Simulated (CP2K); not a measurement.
**UPBE0/TZV2P-MOLOPT-PBE0-GTH (core potential) run of AlH2O (SMILES [O][AlH2])**

What is the vertical doublet–quartet gap of AlH2O at UPBE0/TZV2P-MOLOPT-PBE0-GTH (core potential)? 

The results are computed with CP2K 2026.2.

1 further run of the same task is left out (set aside as unsound or not needed).

### Step 1. The molecule

AlH2O: 4 atoms, total charge 0, spin state doublet. As SMILES, `[O][AlH2]`. Geometry: relaxed at PBE0-D4/def2-TZVP.

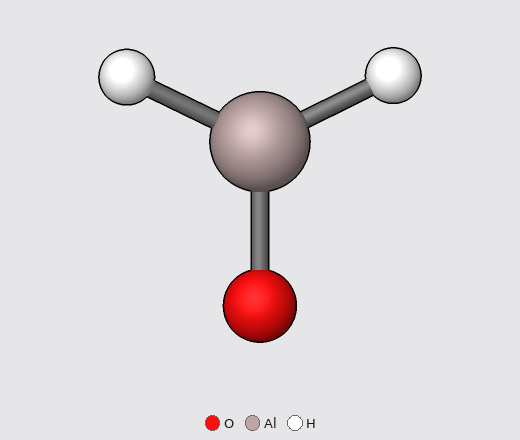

Viewed from a chosen angle; oxygen red, aluminium light grey, hydrogen white.

### Step 2. The energy at UPBE0/TZV2P-MOLOPT-PBE0-GTH (core potential)

qs.inp reads:

```
&FORCE_EVAL
    METHOD QS
    &DFT
        BASIS_SET_FILE_NAME BASIS_MOLOPT_UZH
        BASIS_SET_FILE_NAME BASIS_ADMM_UZH
        POTENTIAL_FILE_NAME POTENTIAL_UZH
        MULTIPLICITY 2
        LSD T
        &QS
            METHOD GPW
            EPS_DEFAULT 1.0E-10
        &END QS
        &MGRID
            CUTOFF 400
            REL_CUTOFF 50
            NGRIDS 4
        &END MGRID
        &POISSON
            PERIODIC NONE
            POISSON_SOLVER MULTIPOLE
        &END POISSON
        &SCF
            SCF_GUESS ATOMIC
            EPS_SCF 1.0E-06
            MAX_SCF 60
            ADDED_MOS 3
            &DIAGONALIZATION
                ALGORITHM STANDARD
            &END DIAGONALIZATION
            &MIXING
                METHOD DIRECT_P_MIXING
                ALPHA 0.4
            &END MIXING
        &END SCF
        &XC
            &XC_FUNCTIONAL
                &PBE
                    SCALE_X 0.75
                    SCALE_C 1.0
                &END PBE
            &END XC_FUNCTIONAL
            &HF
                FRACTION 0.25
                &SCREENING
                    EPS_SCHWARZ 1.0E-09
                &END SCREENING
                &MEMORY
                    MAX_MEMORY 1050
                &END MEMORY
            &END HF
        &END XC
        &AUXILIARY_DENSITY_MATRIX_METHOD
            ADMM_TYPE ADMMS
            EXCH_CORRECTION_FUNC PBEX
        &END AUXILIARY_DENSITY_MATRIX_METHOD
        &PRINT
            &MOMENTS
                PERIODIC F
                REFERENCE COM
                MAX_MOMENT 1
            &END MOMENTS
            &MO ON
                ENERGIES T
                OCCUPATION_NUMBERS T
                NDIGITS 6
                &EACH
                    QS_SCF 0
                &END EACH
                ADD_LAST NUMERIC
            &END MO
            &HIRSHFELD OFF
            &END HIRSHFELD
        &END PRINT
    &END DFT
    &SUBSYS
        &CELL
            ABC 9.3 9 9.5
            PERIODIC NONE
        &END CELL
        &COORD
            O      0.062600    -0.856300     1.401400
            Al     0.011300     0.029900    -0.080400
            H     -1.149600    -0.360800    -1.076000
            H      1.131100     1.126800    -0.265300
        &END COORD
        &TOPOLOGY
            &CENTER_COORDINATES
            &END CENTER_COORDINATES
        &END TOPOLOGY
        &KIND O
            BASIS_SET ORB TZV2P-MOLOPT-PBE0-GTH-q6
            BASIS_SET AUX_FIT admm-tzp-q6
            POTENTIAL GTH-PBE0-q6
        &END KIND
        &KIND Al
            BASIS_SET ORB TZV2P-MOLOPT-PBE0-GTH-q3
            BASIS_SET AUX_FIT admm-tzp-q3
            POTENTIAL GTH-PBE0-q3
        &END KIND
        &KIND H
            BASIS_SET ORB TZV2P-MOLOPT-PBE0-GTH-q1
            BASIS_SET AUX_FIT admm-tzp-q1
            POTENTIAL GTH-PBE0-q1
        &END KIND
    &END SUBSYS
&END FORCE_EVAL

&GLOBAL
    PROJECT_NAME qs
    RUN_TYPE ENERGY
    PRINT_LEVEL MEDIUM
&END GLOBAL
```

Launch:

```sh
$ OMP_NUM_THREADS=1 cp2k.psmp qs.inp > qs.out
```

The log of the run:

```text
CP2K| version string:                                       CP2K version 2026.2
[...]
 GLOBAL| Method name                                                        CP2K
[...]
 GLOBAL| Run type                                                         ENERGY
[...]
 DFT| Spin unrestricted (spin-polarized) Kohn-Sham calculation               UKS
 DFT| Multiplicity                                                             2
[...]
 DFT| Charge                                                                   0
[...]
 FUNCTIONAL| PBE:
 QS| Method:                                                                 GPW
[...]
 QS| Density cutoff [a.u.]:                                                200.0
[...]
 QS| Relative density cutoff [a.u.]:                                        25.0
[...]
                             - Atoms:                                          4
[...]
                             - Spherical basis functions:                     86
[...]
 Number of electrons:                                                          6
[...]
     1 P_Mix/Diag. 0.40E+00    5.9     0.72689460       -18.5142872634 -1.85E+01
[...]
    46 DIIS/Diag.  0.46E-06    5.3     0.00000042       -19.1752059992 -4.80E-13
  *** SCF run converged in    46 steps ***
[...]
  Overlap energy of the core charge distribution:               0.00000000861503
  Self energy of the core charge distribution:                -49.47866514608486
  Core Hamiltonian energy:                                     13.75176965763438
  Hartree energy:                                              21.43837778737148
  Exchange-correlation energy:                                 -3.75668312010618
  Hartree-Fock Exchange energy:                                -1.13000518662464
  Total energy:                                               -19.17520599919480
[...]
  Ideal and single determinant S**2 :                    0.750000       0.754932
[...]
                     Mulliken Population Analysis
 #  Atom  Element  Kind  Atomic population (alpha,beta) Net charge  Spin moment
       1     O        1         3.694865     2.727378    -0.422244     0.967487
       2     Al       2         1.199722     1.233436     0.566842    -0.033714
       3     H        3         0.552714     0.519437    -0.072151     0.033277
       4     H        3         0.552698     0.519749    -0.072448     0.032949
 # Total charge and spin        6.000000     5.000000    -0.000000     1.000000
[...]
  Dipole moment [Debye]
    X= -0.5131842E-01 Y=  0.9339996E+00 Z= -0.1561493E+01  Total=      1.8202329
 ENERGY| Total FORCE_EVAL ( QS ) energy [hartree]            -19.175205999194798
[...]
```

Run time: 4.1 min. Hardware: 1 thread of Arm Neoverse V1, shared host; peak memory 1.1 GiB.

### Step 3. The quartet, same level

qs.inp reads:

```
&FORCE_EVAL
  METHOD QUICKSTEP
  &DFT
    BASIS_SET_FILE_NAME BASIS_MOLOPT_UZH
    BASIS_SET_FILE_NAME BASIS_ADMM_UZH
    POTENTIAL_FILE_NAME POTENTIAL_UZH
    MULTIPLICITY 4
    UKS T
    &QS
      METHOD GPW
      EPS_DEFAULT 1.0E-10
    &END QS
    &MGRID
      CUTOFF 400
      REL_CUTOFF 50
      NGRIDS 4
    &END MGRID
    # isolated system
    &POISSON
      PERIODIC NONE
      POISSON_SOLVER MULTIPOLE
    &END POISSON
    &SCF
      SCF_GUESS ATOMIC
      EPS_SCF 1.0E-06
      MAX_SCF 60
      ADDED_MOS 3
      &DIAGONALIZATION
        ALGORITHM STANDARD
      &END DIAGONALIZATION
      &MIXING
        METHOD DIRECT_P_MIXING
        ALPHA 0.4
      &END MIXING
    &END SCF
    &XC
      &XC_FUNCTIONAL
        &PBE
          SCALE_X 0.75
          SCALE_C 1.0
        &END PBE
      &END XC_FUNCTIONAL
      # exact exchange
      &HF
        FRACTION 0.25
        &SCREENING
          EPS_SCHWARZ 1.0E-09
        &END SCREENING
        &MEMORY
          MAX_MEMORY 1050
        &END MEMORY
      &END HF
    &END XC
    &AUXILIARY_DENSITY_MATRIX_METHOD
      ADMM_TYPE ADMMS
      EXCH_CORRECTION_FUNC PBEX
    &END AUXILIARY_DENSITY_MATRIX_METHOD
    # extra output
    &PRINT
      &MOMENTS
        PERIODIC F
        REFERENCE COM
        MAX_MOMENT 1
      &END MOMENTS
      &MO ON
        ENERGIES T
        OCCUPATION_NUMBERS T
        NDIGITS 6
        &EACH
          QS_SCF 0
        &END EACH
        ADD_LAST NUMERIC
      &END MO
      &HIRSHFELD OFF
      &END HIRSHFELD
    &END PRINT
  &END DFT
  &SUBSYS
    &CELL
      ABC 9.3 9 9.5
      PERIODIC NONE
    &END CELL
    &COORD
      UNIT bohr
      O      0.1182969    -1.6181725     2.6482622
      Al     0.0213539     0.0565028    -0.1519340
      H     -2.1724292    -0.6818132    -2.0333453
      H      2.1374692     2.1293434    -0.5013443
    &END COORD
    &TOPOLOGY
      &CENTER_COORDINATES
      &END CENTER_COORDINATES
    &END TOPOLOGY
    &KIND O
      BASIS_SET ORB TZV2P-MOLOPT-PBE0-GTH-q6
      BASIS_SET AUX_FIT admm-tzp-q6
      POTENTIAL GTH-PBE0-q6
    &END KIND
    &KIND Al
      BASIS_SET ORB TZV2P-MOLOPT-PBE0-GTH-q3
      BASIS_SET AUX_FIT admm-tzp-q3
      POTENTIAL GTH-PBE0-q3
    &END KIND
    &KIND H
      BASIS_SET ORB TZV2P-MOLOPT-PBE0-GTH-q1
      BASIS_SET AUX_FIT admm-tzp-q1
      POTENTIAL GTH-PBE0-q1
    &END KIND
  &END SUBSYS
&END FORCE_EVAL

&GLOBAL
  PROJECT qs
  RUN_TYPE ENERGY
  PRINT_LEVEL MEDIUM
&END GLOBAL
```

Launch:

```sh
$ OMP_NUM_THREADS=1 cp2k.psmp -i qs.inp -o qs.out
```

The log of the run:

```text
CP2K| version string:                                       CP2K version 2026.2
[...]
 GLOBAL| Method name                                                        CP2K
[...]
 GLOBAL| Run type                                                         ENERGY
[...]
 DFT| Spin unrestricted (spin-polarized) Kohn-Sham calculation               UKS
 DFT| Multiplicity                                                             4
[...]
 DFT| Charge                                                                   0
[...]
 FUNCTIONAL| PBE:
 QS| Method:                                                                 GPW
[...]
 QS| Density cutoff [a.u.]:                                                200.0
[...]
 QS| Relative density cutoff [a.u.]:                                        25.0
[...]
                             - Atoms:                                          4
[...]
                             - Spherical basis functions:                     86
[...]
 Number of electrons:                                                          7
[...]
     1 P_Mix/Diag. 0.40E+00    5.9     1.04420974       -18.3471165202 -1.83E+01
[...]
    38 DIIS/Diag.  0.61E-07    5.4     0.00000012       -18.9849926571 -5.33E-14
  *** SCF run converged in    38 steps ***
[...]
  Overlap energy of the core charge distribution:               0.00000000861503
  Self energy of the core charge distribution:                -49.47866514608486
  Core Hamiltonian energy:                                     13.73883723321200
  Hartree energy:                                              21.53988918218938
  Exchange-correlation energy:                                 -3.68732558602133
  Hartree-Fock Exchange energy:                                -1.09772834897279
  Total energy:                                               -18.98499265706257
[...]
  Ideal and single determinant S**2 :                    3.750000       3.763597
[...]
                     Mulliken Population Analysis
 #  Atom  Element  Kind  Atomic population (alpha,beta) Net charge  Spin moment
       1     O        1         3.761638     2.420786    -0.182425     1.340852
       2     Al       2         2.010056     0.906500     0.083444     1.103556
       3     H        3         0.614168     0.336462     0.049369     0.277706
       4     H        3         0.614137     0.336252     0.049611     0.277886
 # Total charge and spin        7.000000     4.000000    -0.000000     3.000000
[...]
  Dipole moment [Debye]
    X= -0.3045515E-02 Y=  0.1386910E+00 Z= -0.2418651E+00  Total=      0.2788247
 ENERGY| Total FORCE_EVAL ( QS ) energy [hartree]            -18.984992657062570
[...]
```

Run time: 3.4 min. Hardware: 1 thread of Arm Neoverse V1, shared host; peak memory 1.1 GiB.

### Step 4. What came out

At UPBE0/TZV2P-MOLOPT-PBE0-GTH (core potential):

| quantity | value |
| --- | --- |
| doublet: total energy | -19.17521 Eh |
| doublet: dipole moment | 1.82 D |
| doublet: HOMO energy (highest over α and β) | -8.97 eV |
| doublet: LUMO energy (lowest over α and β) | -4.14 eV |
| doublet: ⟨S²⟩ | 0.755 |
| quartet: total energy | -18.98499 Eh |
| quartet: dipole moment | 0.28 D |
| quartet: HOMO energy (highest over α and β) | -3.89 eV |
| quartet: ⟨S²⟩ | 3.764 |
| vertical energy of the quartet above the doublet | 5.176 eV |

**Reading.** At this shape the quartet lies 5.18 eV (499 kJ/mol) above the doublet.
